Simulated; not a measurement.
## How methods differ on InH3Cl− ([InClH3]-)

InH3Cl− has 5 atoms, charge -1, and is taken as a singlet. As SMILES, `[H][In-]([H])([H])[Cl]`. Geometry: a GFN2-xTB relaxation, a rough one for these elements and not checked as a minimum.

| atom | x (Å) | y (Å) | z (Å) |
| --- | --- | --- | --- |
| In | -0.0022 | 0.0006 | -0.1757 |
| Cl | 0.0128 | -0.0204 | 2.1636 |
| H | 1.6208 | 0.0134 | -0.6709 |
| H | -0.8181 | 1.4110 | -0.6459 |
| H | -0.8134 | -1.4046 | -0.6711 |

Each level gives the energy change with the In1–Cl2 bond stretched from 2.339 to 2.924 Å (eV). The values are calculated.

| level | kind | program | value (eV) | less FCI/STO-3G | CPU time (all runs) |
| --- | --- | --- | --- | --- | --- |
| BLYP/STO-3G (restricted) | GGA | unnamed code | 0.67 | -0.18 | 4.4 s |
| revPBE/STO-3G (restricted) | GGA | unnamed code | 0.65 | -0.20 | 4.4 s |
| r2SCAN/STO-3G (restricted) | meta-GGA | unnamed code | 0.81 | -0.04 | 9.9 s |
| PBE0/STO-3G (restricted) | global hybrid | unnamed code | 0.83 | -0.02 | 4.8 s |
| r2SCAN0/STO-3G (restricted) | hybrid meta-GGA | unnamed code | 0.88 | +0.03 | 11 s |
| wB97M-V/STO-3G (restricted) | range-separated hybrid | unnamed code | 0.91 | +0.06 | 57 s |
| BCCD(T)/STO-3G (restricted) | coupled cluster or CI | unnamed code | 0.85 | 0.00 | 1.6 s |
| CCSDT/STO-3G (restricted) | coupled cluster or CI | unnamed code | 0.85 | 0.00 | 2 s |
| FCI/STO-3G | exact in the basis | unnamed code | 0.85 | 0.00 | 19 s |

FCI/STO-3G is exact within its basis and frozen core, so for wave-function methods in that basis the difference is their error; functionals converge differently with the basis, so for them it is only a difference. All-electron rows without a relativistic Hamiltonian named are non-relativistic. Sets without diffuse functions describe the anion poorly. The first shape isn't each level's own minimum. The values span 0.65 to 0.91 eV. All rows use very small basis sets, so none should be taken for the real molecule's value. In the correlated wave-function rows the outer d shell of In is correlated, in sets not made for it. In so small a basis fixed costs decide the times, and correlated methods can beat functionals. CPU times are rough (shared hosts).

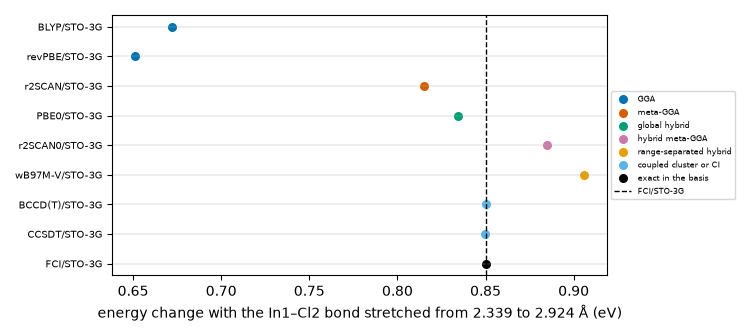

The values of the table, level by level.

Hardware used for the timed runs behind this: one thread of Arm Neoverse V1. The machines were shared, and the program was a development build.
